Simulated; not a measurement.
**CaNiAu in the AlB2 type: phonon-mediated transition temperature**

What Tc do the phonons of CaNiAu in the AlB2 type give, and how does it depend on μ*? The cell shown first is a relaxed one, from steps not shown here.

Calculated with an electronic-structure code; DFT PBE, scalar-relativistic, plane waves, PAW; PAW set soft_1.

The structure was built from a prototype and need not be the compound's stable phase.

### Step 1. The cell after earlier relaxation steps

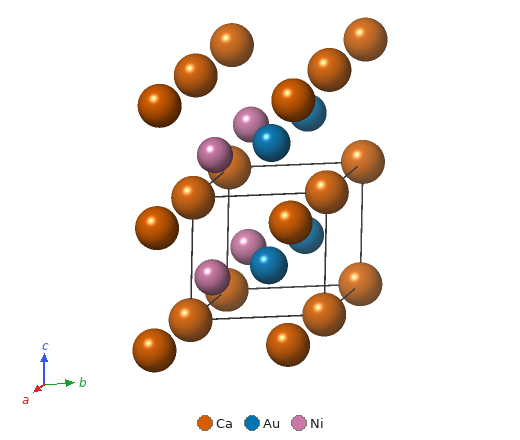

Start, viewed slightly off an axis; calcium orange, gold blue, nickel pink. 2×1×2 cells are drawn. Some periodic images of atoms are drawn too.

### Step 2. Resistivity: q 3×3×2, k 6×6×6, scattering 8×8×8

The run that gives the couplings also evaluates McMillan's and Allen and Dynes's formulas and, where asked, the Eliashberg equations, over a range of μ*.

Contents of input.yaml:

```yaml
crystal:
  lattice:
    - [4.3099970192, -2.9067e-06, 0.0]
    - [-2.1549959924, 3.7325683622, 0.0]
    - [0.0, 0.0, 3.9205683717]
  atoms:
    - { symbol: Ca, position: [0.0, 0.0, 0.0] }
    - { symbol: Au, position: [0.3333333333, 0.6666666667, 0.5] }
    - { symbol: Ni, position: [0.6666666667, 0.3333333333, 0.5] }
kpoints:
  mp_grid: { grid: [6, 6, 6] }
hamiltonian:
  xc: pbe
  pseudopotentials: { kind: paw, paw: { folder: soft_1 } }
scf:
  occupations: { method: methfessel_paxton, width: 0.2 }
output:
  eigenvalues: true
phonons:
  method: dfpt
  qmesh: [3, 3, 2]
  temperatures: { t_max: 1000, t_step: 50 }
  qpath:
    path:
      - [[0.0, 0.0, 0.0], [0.5, 0.0, 0.0], [0.33333333, 0.33333333, 0.0], [0.0, 0.0, 0.0], [0.0, 0.0, 0.5], [0.5, 0.0, 0.5], [0.33333333, 0.33333333, 0.5], [0.0, 0.0, 0.5]]
      - [[0.5, 0.0, 0.5], [0.5, 0.0, 0.0]]
      - [[0.33333333, 0.33333333, 0.5], [0.33333333, 0.33333333, 0.0]]
    npoints: 10
  electrical_resistivity:
    mesh: [8, 8, 8]
    temperatures: [20.0, 50.0, 77.0, 100.0, 150.0, 200.0, 300.0, 400.0, 600.0, 800.0]
  superconductivity: { mesh: [8, 8, 8] }
```

Started as:

```
dft run input.yaml --threads 4 --pin off --max-ram 12288MiB --backend cpu --events-out ev --progress --plain --runs-dir out
```

Numbers of over 12 decimals in the logs are rounded to 6 here.

The program printed:

```text
Engine: dft, aarch64-unknown-linux-gnu
Pseudopotentials: kind: paw
Pseudopotential: Ca, paw, valence charge 10, recommended cutoff 420 eV (normal), soft_1/Ca.paw
Pseudopotential: Au, paw, valence charge 19, recommended cutoff 420 eV (normal), soft_1/Au.paw
Pseudopotential: Ni, paw, valence charge 18, recommended cutoff 420 eV (normal), soft_1/Ni.paw
Functional definition: PBE
  parameter kappa = 0.804
  parameter beta = 0.066725
  exchange = pbe_x(kappa = kappa, mu = beta*pi^2/3)
  correlation = pbe_c(beta = beta)
Crystal: 3 atoms, lattice volume = 63.072 Å³
Basis set: ecut = 420 eV, 1207 PW (Γ), exchange–correlation on 60×60×54 points (8 copies of the dense FFT grid, shifted against one another)
Bands: 29, of which v1, the nominal top of the filled ones, is band 24 counted from 1 (23 counted from 0)
Symmetry: 12 space group operations
k-points: 28 of 216 (time reversal used)
Non-local potential: Ca, projectors of the file, l = 0: 3, l = 1: 2, l = 2: 2
Non-local potential: Au, projectors of the file, l = 0: 3, l = 1: 2, l = 2: 2, l = 3: 1
Non-local potential: Ni, projectors of the file, l = 0: 3, l = 1: 2, l = 2: 3, l = 3: 1
PAW form: soft (Blöchl's): semilocal exchange-correlation on the pseudo side does not see the compensation charge
PAW one-centre angular grid: Ca, 110 points (default); XC on 64 Gauss nodes
PAW one-centre angular grid: Au, 590 points (default); XC on 64 Gauss nodes
PAW one-centre angular grid: Ni, 590 points (default); XC on 64 Gauss nodes
Initial density: superposition of atomic densities (chi_scale 0.1, normalization cell, long waves kept (reshape's long-wave potential 0.00 eV rms))
Initial wavefunctions: pseudopotential atomic-orbital guess
Functional: x = pbe(κ = 0.804, μ = 0.219515), c = pbe(β = 0.066725)
SCF iter   1: F=—  HF=-20825.586998 eV  |F-HF|=—  |Δ(HF+E_count)|=         —  Δρ=3.86e-1  dr2=1.48e2  ethr=3.10e-3  ⟨swp⟩=7.0  Hψ=3792  notcnv=0
preconditioner: auto → Resta (q_TF=auto, 2.598 Å⁻¹)  ε∞=20.3  [insulator: Δε(μ)=0.133 eV  Ē_g=5.103 eV  σ=0.200 eV  W_gap=0.53  n_scr=20 (ndim 8)  ℏωp=22.4 eV  f_vac=0.000  D(μ)=2.42/eV (n_scr^D=20)  ε∞_Penn≈20.3]
SCF iter   2: F=—  HF=-20813.784066 eV  |F-HF|=—  |Δ(HF+E_count)|=    1.18e1  S|Δr|=    0.00e0  Δρ=2.40e-1  dr2=3.07e1  ethr=3.10e-3  ⟨swp⟩=4.0  Hψ=2201  notcnv=0  defer=5
preconditioner: auto → Kerker (q_TF=auto, 2.598 Å⁻¹)  [metal: Δε(μ)=0.019 eV  Ē_g=8.893 eV  σ=0.200 eV  W_gap=0.08  n_scr=20 (ndim 8)  ℏωp=25.2 eV  f_vac=0.000  D(μ)=3.75/eV (n_scr^D=28)]
SCF iter   3: F=—  HF=-20809.969598 eV  |F-HF|=—  |Δ(HF+E_count)|=    3.81e0  S|Δr|=    0.00e0  Δρ=6.22e-2  dr2=5.02e0  ethr=3.10e-3  ⟨swp⟩=2.7  Hψ=1864  notcnv=0  defer=5
SCF iter   4: F=—  HF=-20809.349476 eV  |F-HF|=—  |Δ(HF+E_count)|=   6.20e-1  S|Δr|=    0.00e0  Δρ=4.40e-2  dr2=1.97e0  ethr=3.10e-3  ⟨swp⟩=2.7  Hψ=1431  notcnv=0  defer=18
SCF iter   5: F=—  HF=-20809.078299 eV  |F-HF|=—  |Δ(HF+E_count)|=   2.71e-1  S|Δr|=    0.00e0  Δρ=2.75e-2  dr2=6.49e-1  ethr=3.10e-3  ⟨swp⟩=2.1  Hψ=1211  notcnv=0  defer=18
SCF iter   6: F=—  HF=-20808.960490 eV  |F-HF|=—  |Δ(HF+E_count)|=   1.18e-1  S|Δr|=    0.00e0  Δρ=4.98e-3  dr2=4.00e-2  ethr=1.38e-3  ⟨swp⟩=1.8  Hψ=1123  notcnv=0  defer=19
SCF iter   7: F=—  HF=-20808.954923 eV  |F-HF|=—  |Δ(HF+E_count)|=   5.57e-3  S|Δr|=    0.00e0  Δρ=4.18e-3  dr2=2.11e-2  ethr=8.52e-5  ⟨swp⟩=1.1  Hψ=851  notcnv=0  defer=19
SCF iter   8: F=—  HF=-20808.950286 eV  |F-HF|=—  |Δ(HF+E_count)|=   4.64e-3  S|Δr|=    0.00e0  Δρ=2.27e-3  dr2=3.59e-3  ethr=4.50e-5  ⟨swp⟩=2.0  Hψ=1002  notcnv=0  defer=19
SCF iter   9: F=—  HF=-20808.949888 eV  |F-HF|=—  |Δ(HF+E_count)|=   3.97e-4  S|Δr|=    0.00e0  Δρ=2.94e-4  dr2=7.09e-5  ethr=7.65e-6  ⟨swp⟩=2.1  Hψ=997  notcnv=0  defer=20
SCF iter  10: F=—  HF=-20808.949884 eV  |F-HF|=—  |Δ(HF+E_count)|=   4.60e-6  S|Δr|=    0.00e0  Δρ=9.27e-5  dr2=5.45e-6  ethr=1.51e-7  ⟨swp⟩=2.1  Hψ=1157  notcnv=0  defer=20
[...]
SCF 1 converged in 16 iterations: F = -20808.949897 eV  dr2 = 5.77e-12
  greatest PAW one-centre occupation: 1.001 electrons in one spin orbital (limit 2), on the Ni atom at site 2 (counted from 0), in its partial waves of l = 1
phonons: the bands overlap, so this run is a metal and interpolates without the dipole-dipole term. If the crystal is really an insulator or semiconductor, its LO-TO splitting is missing
NSCF: frozen V_eff on 28 k-points
NSCF: frozen V_eff on 80 k-points
DFPT response loops at q = (0, 0, 0) (fractional): preconditioner auto → Kerker (q_TF=auto, 2.598 Å⁻¹) (partly filled bands, converged f_vac=0.000); β = 1.00, the filter's whole step (`scf.mixing.beta` (0.50) is not read by the response loops under this deck's `scf.mixing.preconditioner`; to damp them name `kerker` or `kerker_dos`, under which they read `scf.mixing.beta`, and type it under 1.00, their step now; both keys bind the ground state too); Broyden in place of MSR1
NSCF: frozen V_eff on 160 k-points
DFPT response loops at q = (0, 0, -0.5) (fractional): mixed as the last ones told, above
NSCF: frozen V_eff on 288 k-points
DFPT response loops at q = (0, 0.333333, 0) (fractional): mixed as the last ones told, above
NSCF: frozen V_eff on 288 k-points
DFPT response loops at q = (0, 0.333333, -0.5) (fractional): mixed as the last ones told, above
NSCF: frozen V_eff on 288 k-points
DFPT response loops at q = (0.333333, 0.333333, 0) (fractional): mixed as the last ones told, above
NSCF: frozen V_eff on 288 k-points
DFPT response loops at q = (0.333333, 0.333333, -0.5) (fractional): mixed as the last ones told, above
[...]
SCF iter   7: F=—  HF=-20808.954923 eV  |F-HF|=—  |Δ(HF+E_count)|=   5.57e-3  S|Δr|=    0.00e0  Δρ=4.18e-3  dr2=2.11e-2  ethr=8.52e-5  ⟨swp⟩=1.1  Hψ=851  notcnv=0  defer=19
SCF iter   8: F=—  HF=-20808.950286 eV  |F-HF|=—  |Δ(HF+E_count)|=   4.64e-3  S|Δr|=    0.00e0  Δρ=2.27e-3  dr2=3.59e-3  ethr=4.50e-5  ⟨swp⟩=2.0  Hψ=1002  notcnv=0  defer=19
SCF iter   9: F=—  HF=-20808.949888 eV  |F-HF|=—  |Δ(HF+E_count)|=   3.97e-4  S|Δr|=    0.00e0  Δρ=2.94e-4  dr2=7.09e-5  ethr=7.65e-6  ⟨swp⟩=2.1  Hψ=997  notcnv=0  defer=20
SCF iter  10: F=—  HF=-20808.949884 eV  |F-HF|=—  |Δ(HF+E_count)|=   4.60e-6  S|Δr|=    0.00e0  Δρ=9.27e-5  dr2=5.45e-6  ethr=1.51e-7  ⟨swp⟩=2.1  Hψ=1157  notcnv=0  defer=20
SCF iter  11: F=—  HF=-20808.949892 eV  |F-HF|=—  |Δ(HF+E_count)|=   7.96e-6  S|Δr|=    0.00e0  Δρ=2.10e-5  dr2=4.00e-7  ethr=1.16e-8  ⟨swp⟩=2.0  Hψ=1128  notcnv=0  defer=20
SCF iter  12: F=—  HF=-20808.949897 eV  |F-HF|=—  |Δ(HF+E_count)|=   5.51e-6  S|Δr|=    0.00e0  Δρ=1.30e-5  dr2=1.27e-7  ethr=8.51e-10  ⟨swp⟩=2.0  Hψ=1124  notcnv=0  defer=20
[...]
77.00      3.5778e0              no      1.5190e0      1.5190e0      7.6953e0        4.1079e0          3.6447e0
    100.00      5.1205e0              no      2.3021e0      2.3021e0      1.0757e1        5.7631e0          5.1897e0
    150.00      8.4174e0              no      4.0363e0      4.0363e0      1.7180e1        9.3063e0          8.4900e0
    200.00      1.1598e1              no      5.7261e0      5.7261e0      2.3343e1        1.2754e1          1.1676e1
    300.00      1.7709e1              no      9.0119e0      9.0120e0      3.5104e1        1.9436e1          1.7802e1
    400.00      2.3584e1              no      1.2255e1      1.2255e1      4.6243e1        2.5902e1          2.3696e1
    600.00      3.4723e1              no      1.8738e1      1.8738e1      6.6691e1        3.8318e1          3.4871e1
    800.00      4.5101e1              no      2.5224e1      2.5224e1      8.4855e1        5.0220e1          4.5273e1
  mean free path at 20 K (of a tensor a third of its trace): 1315 nm by what each carries, 1029 by the Fermi surface alone
  Hall coefficient in a weak field at 20 K (a third of the trace): -2.997e-11 m³/C (how far it moves between the two finest meshes is not known); by each state's relaxation time: -1.405e-11 m³/C; by a constant relaxation time: -3.959e-10 m³/C
  mean free path at 50 K (of a tensor a third of its trace): 141 nm by what each carries, 122 by the Fermi surface alone
  Hall coefficient in a weak field at 50 K (a third of the trace): -1.173e-10 m³/C (how far it moves between the two finest meshes is not known); by each state's relaxation time: -8.736e-11 m³/C; by a constant relaxation time: -3.926e-10 m³/C
  mean free path at 77 K (of a tensor a third of its trace): 64.7 nm by what each carries, 58.3 by the Fermi surface alone
  Hall coefficient in a weak field at 77 K (a third of the trace): -1.518e-10 m³/C (how far it moves between the two finest meshes is not known); by each state's relaxation time: -1.228e-10 m³/C; by a constant relaxation time: -3.923e-10 m³/C
  mean free path at 100 K (of a tensor a third of its trace): 42.8 nm by what each carries, 39.3 by the Fermi surface alone
  Hall coefficient in a weak field at 100 K (a third of the trace): -1.711e-10 m³/C (how far it moves between the two finest meshes is not known); by each state's relaxation time: -1.420e-10 m³/C; by a constant relaxation time: -3.923e-10 m³/C
  mean free path at 150 K (of a tensor a third of its trace): 24.5 nm by what each carries, 23.0 by the Fermi surface alone
  Hall coefficient in a weak field at 150 K (a third of the trace): -1.928e-10 m³/C (how far it moves between the two finest meshes is not known); by each state's relaxation time: -1.629e-10 m³/C; by a constant relaxation time: -3.924e-10 m³/C
  mean free path at 200 K (of a tensor a third of its trace): 17.4 nm by what each carries, 16.4 by the Fermi surface alone
  Hall coefficient in a weak field at 200 K (a third of the trace): -2.021e-10 m³/C (how far it moves between the two finest meshes is not known); by each state's relaxation time: -1.718e-10 m³/C; by a constant relaxation time: -3.923e-10 m³/C
  mean free path at 300 K (of a tensor a third of its trace): 11.2 nm by what each carries, 10.6 by the Fermi surface alone
  Hall coefficient in a weak field at 300 K (a third of the trace): -2.099e-10 m³/C (how far it moves between the two finest meshes is not known); by each state's relaxation time: -1.794e-10 m³/C; by a constant relaxation time: -3.915e-10 m³/C
  mean free path at 400 K (of a tensor a third of its trace): 8.35 nm by what each carries, 7.87 by the Fermi surface alone
  Hall coefficient in a weak field at 400 K (a third of the trace): -2.139e-10 m³/C (how far it moves between the two finest meshes is not known); by each state's relaxation time: -1.832e-10 m³/C; by a constant relaxation time: -3.898e-10 m³/C
  mean free path at 600 K (of a tensor a third of its trace): 5.67 nm by what each carries, 5.25 by the Fermi surface alone
  Hall coefficient in a weak field at 600 K (a third of the trace): -2.259e-10 m³/C (how far it moves between the two finest meshes is not known); by each state's relaxation time: -1.941e-10 m³/C; by a constant relaxation time: -3.857e-10 m³/C
  mean free path at 800 K (of a tensor a third of its trace): 4.45 nm by what each carries, 3.97 by the Fermi surface alone
  Hall coefficient in a weak field at 800 K (a third of the trace): -2.538e-10 m³/C (how far it moves between the two finest meshes is not known); by each state's relaxation time: -2.180e-10 m³/C; by a constant relaxation time: -3.826e-10 m³/C
  the resistivity times a path that all electrons share, by the Fermi surface of the deck's mesh alone (a third of the trace): 1.822e-15 Ω·m²
  not converged in the mesh (λ; λ_tr; the resistivity at 20 K by 126.46 %; the resistivity at 50 K by 165.39 %; the resistivity at 77 K by 176.70 %; the resistivity at 100 K by 180.79 %; the resistivity at 150 K by 181.39 %; the resistivity at 200 K by 178.38 %; the resistivity at 300 K by 171.15 %; the resistivity at 400 K by 165.56 %; the resistivity at 600 K by 159.42 %; the resistivity at 800 K by 156.02 %): betw [...]
  vibrations of 18 cells: unjudged by the run; compare a larger repeat
  the changes of the potential over all sites missed a rigid shift's by 0.00 % (the site terms' by 0.01 %)
  at the force constants' own smearing the fine mesh and the k-points of their solves give squared frequencies that differ by 4.5 % of the larger at the most, at (0.3333, 0.3333, -0.5)
--- Superconductivity: potentials and phonons of a 3×3×2 supercell ---
           mesh         λ    ħω_log (meV)  μ* declared at (meV)
          8×8×8    0.1766          10.179               15.316
          4×4×4    0.1492          11.128               16.544
  λ by the species' shares of the modes' patterns: Ca 0.0252, Au 0.0775, Ni 0.0739
  with the Fermi level up to 28.1 meV (the hardest mode) off, states and modes as they are: density of states 1.0263 to 1.2226 /eV of one spin and cell, λ 0.1766 to 0.1795
  transition temperature on the deck's mesh (K), isotropic and anisotropic, restricted to the Fermi surface (FSR) and over the full bandwidth (FBW), and the last with the density of states resolved in a narrower window:
        μ*   McMillan   Allen–Dynes      iso. FSR      iso. FBW    aniso. FSR    aniso. FBW  narrow window
      0.08      0.000         0.000    none_found    none_found    none_found    none_found     none_found
      0.10      0.000         0.000    none_found    none_found    none_found    none_found     none_found
      0.12      0.000         0.000    none_found    none_found    none_found    none_found     none_found
      0.13      0.000         0.000    none_found    none_found    none_found    none_found     none_found
      0.14      0.000         0.000    none_found    none_found    none_found    none_found     none_found
      0.16          -             -    none_found    none_found    none_found    none_found     none_found
      0.20          -             -    none_found    none_found    none_found    none_found     none_found
  none_found: no transition down to 0.1 K
  isotope coefficients −∂ln Tc/∂ln M under μ* = 0.13, the force constants as they are, of the isotropic transitions restricted to the Fermi surface and over the full bandwidth: Ca - and -, Au - and -, Ni - and -
  not converged in the mesh (λ): between neighbouring meshes, the two finest first, λ moves by 15.54 % and the anisotropic transition temperature over the full bandwidth at μ* = 0.13 by nothing (neither mesh has one); converged means that the two finest part by at most 2.00 % and 5.00 %
  vibrations of 18 cells: unjudged by the run; compare a larger repeat
  the changes of the potential over all sites missed a rigid shift's by 0.00 % (the site terms' by 0.01 %)
  at the force constants' own smearing the fine mesh and the k-points of their solves give squared frequencies that differ by 4.5 % of the larger at the most, at (0.3333, 0.3333, -0.5)
[key lines of the parts left out:]
SCF converged after 16 iterations
Free energy (F): -20808.949897 eV
Fermi energy:    11.689430 eV
```

Run time: 11 min. Hardware: 4 threads of Arm Neoverse V2, shared host; peak memory 6.1 GiB; 43 min of CPU time.

The column dr2 measures how far the density is from self-consistency, as an energy; F and HF (Harris–Foulkes) agree once it is small.

This run has no spin polarisation, although Ni can carry a moment.

Numbers from this step:

```yaml
volume_per_atom: 21.02 Å³/atom
metallic_on_mesh: yes
gap_on_the_k_mesh: 0 eV
zero_point_energy: 0.07049 eV/cell
share_of_imaginary_modes_in_the_plain_interpolation_between_solved_wavevectors: 0
highest_frequency_solved_or_plainly_interpolated: 227.8 cm⁻¹
debye_temperature_second_moment: 261 K
resistivity_at_300_k: 17.71 μΩ cm, mean of the axes
coupling_constant_lambda: 0.1766
density_of_states_at_the_fermi_level: 1.103 states/eV a spin and cell
log_mean_phonon_energy_omega_log: 10.18 meV
transport_coupling_constant_lambda_tr: 0.1963, 0.1963, 0.3149 (xx, yy, zz)
drude_plasma_energy: 4.862, 4.862, 3.09 eV (xx, yy, zz)
resistivity_times_mean_free_path: 9.831, 9.831, 34.99 × 10⁻¹⁶ Ω m² (xx, yy, zz)
second_moment_phonon_energy_omega: 15.32 meV
```

An empty cell: under 1 mK by a formula, or no transition down to the floor of the Eliashberg search. Transition temperatures:

```csv
μ*,McMillan Tc (K),Allen–Dynes Tc (K)
0.08,-,-
0.1,-,-
0.12,-,-
0.13,-,-
0.14,-,-
0.16,-,-
0.2,-,-
```

(Continued in part 2 of 2.)

[Logs are printed without paths, hosts, clocks, repeated set-up lines and the standing remarks that a program may print on its own settings, such as how far it seeks lower states.]

[Hosts, paths, dates, database ids (printed as entryN), source tags and the programs' standing remarks are cut or masked in the printed files.]
